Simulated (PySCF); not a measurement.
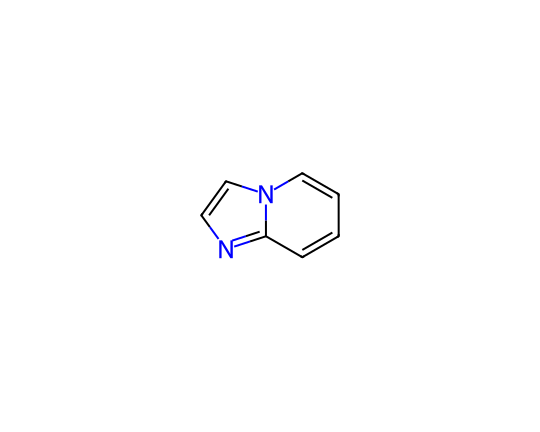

The geometry was computed by an optimisation with PBE0-D3(BJ)/def2-TZVP. No frequency run is at hand to confirm it as a minimum. Program: PySCF 2.14.0.

At this fixed geometry, give HOMO energy (eV), dipole (D) at these levels: B97-2/pcSseg-2; KT3/pcSseg-2; PBE0/pcSseg-2; WP04/pcSseg-2 in chloroform (IEF-PCM); ωB97X-D/pcSseg-2; ωB97X-D/pcSseg-2 in chloroform (IEF-PCM).

```tsv
level	HOMO energy (eV)	dipole (D)
B97-2/pcSseg-2	−5.99	3.37
KT3/pcSseg-2	−5.29	3.19
PBE0/pcSseg-2	−6.22	3.39
WP04/pcSseg-2 in chloroform (IEF-PCM)	−7.36	4.44
ωB97X-D/pcSseg-2	−7.90	3.48
ωB97X-D/pcSseg-2 in chloroform (IEF-PCM)	−7.90	4.61
```

Cost: 6 timed runs behind this (inputs of 15 atoms) took 31 to 46 s of wall time each (median 43 s), on 2 threads of AMD EPYC 9R45. The hosts were shared with other jobs, which can slow a run.
